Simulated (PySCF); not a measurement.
## Run report: B2SiH4, single-point calculation

System: B2SiH4.
Method: RKS PBE-D4/def2-TZVPP, density fitting (PySCF 2.14.0).

The geometry comes from this level: PBE0-D4/def2-TZVP.

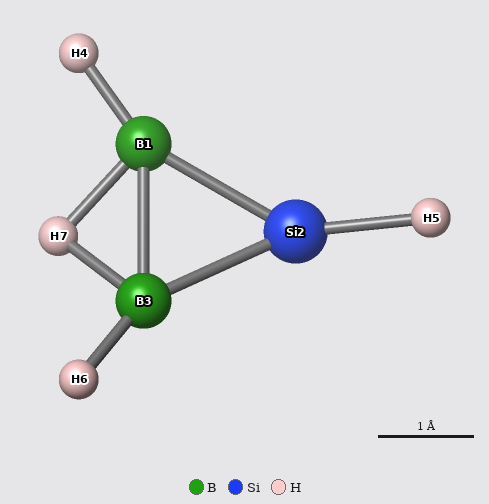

*The input geometry (ball-and-stick view, seen at a tilt; atoms are numbered from 1 in the order of the input).*

Bond lengths as drawn: B–B 1.77 Å, B–H 1.19 to 1.32 Å, B–Si 1.85 Å and H–Si 1.47 Å.

Input file
```python
import json, numpy as np
from pyscf import gto, scf, dft, mp, cc
EV, BOHR = 27.211386245988, 0.529177210903
mol = gto.M(atom="""
B -0.406069 -0.590993 -0.623945
Si -0.721849 1.037747 0.194868
B 0.829554 0.067023 0.466639
H -0.694727 -1.534907 -1.286400
H -1.757737 1.815952 0.898914
H 1.875086 -0.166279 0.981989
H 0.914126 -0.666782 -0.630051
""", basis="def2-tzvpp", charge=0, spin=0, max_memory=4335, verbose=0)
def mean_field(mol, dm=None):
    mf = dft.RKS(mol, xc="pbe").density_fit()
    mf.conv_tol = 1e-9; mf.grids.level = 4
    mf.kernel(dm0=dm)
    if not mf.converged: mf = mf.newton().run(mf.mo_coeff, mf.mo_occ)
    assert mf.converged
    return mf
def d4(mol):
    from pyscf.dispersion.dftd4 import DFTD4Dispersion
    real = gto.M(atom=[(mol.atom_pure_symbol(i), mol.atom_coord(i)) for i in range(7)], unit='B', charge=mol.charge, spin=None, basis='def2-svp', verbose=0)
    r = DFTD4Dispersion(real, xc="pbe", atm=True).get_dispersion(grad=True); return r["energy"], r["gradient"]
def energy_and_gradient(mol, dm=None):
    mf = mean_field(mol, dm); e, g = d4(mol)
    return mf, (mf.e_tot + e) * EV, (mf.nuc_grad_method().kernel()[:7] + g) * EV / BOHR
out = {}
mf = mean_field(mol); e = d4(mol)[0]
out.update(energy=(mf.e_tot + e) * EV, converged=True, dispersion=e * EV)
out['s2'] = mf.spin_square()[0]; out['nelec'] = mol.nelec
print(f"Total energy {out['energy']:.6f} eV, <S^2> {out['s2']:.4f}")
json.dump(out, open("out.json", "w"), default=float)
```

Command:
```bash
OMP_NUM_THREADS=2 python run.py
```

Log
```
Total energy -9286.910707 eV, <S^2> 0.0000
```

Key numbers

| quantity | value |
| --- | --- |
| outcome | converged |
| total energy | −9286.9107 eV |
| dispersion energy | −0.1231 eV |
| hardware | 2 threads of Arm Neoverse V1, 23 GiB of memory available, shared host |
| wall time | 12 s (CPU time 23 s) |
| peak memory | 0.56 GiB |
